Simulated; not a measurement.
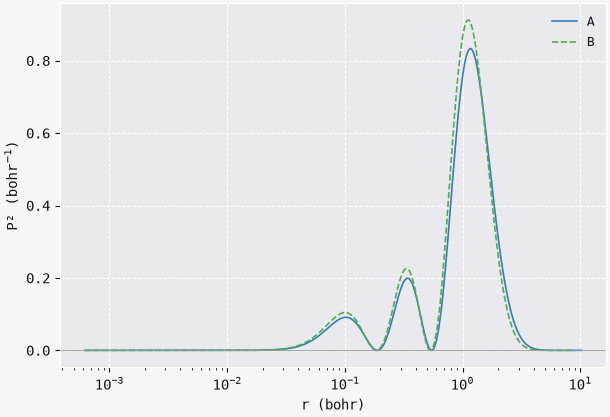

Two nuclei with the same 79 electrons, [Xe] 4f14 5d10 6s1 (high spin), were computed: Hg⁺; Tl²⁺. Level of theory: scalar-relativistic Kohn-Sham, LB94 model potential, spin-polarised, spherical densities, finite nucleus. Computed with the in-house radial solver.

The plot shows P² of the 5d down orbital in both runs (large components where relativistic).

### Which curve belongs to which run?

A is Hg⁺ (⟨r⟩ = 1.46 bohr, eigenvalue −25.7 eV); B is Tl²⁺ (⟨r⟩ = 1.36 bohr, eigenvalue −40.8 eV). The larger nuclear charge pulls the orbital in.

Time and hardware: of two timed runs behind this, the shorter took 5 s of wall time and the longer 6.3 s, on one thread (processor not recorded).
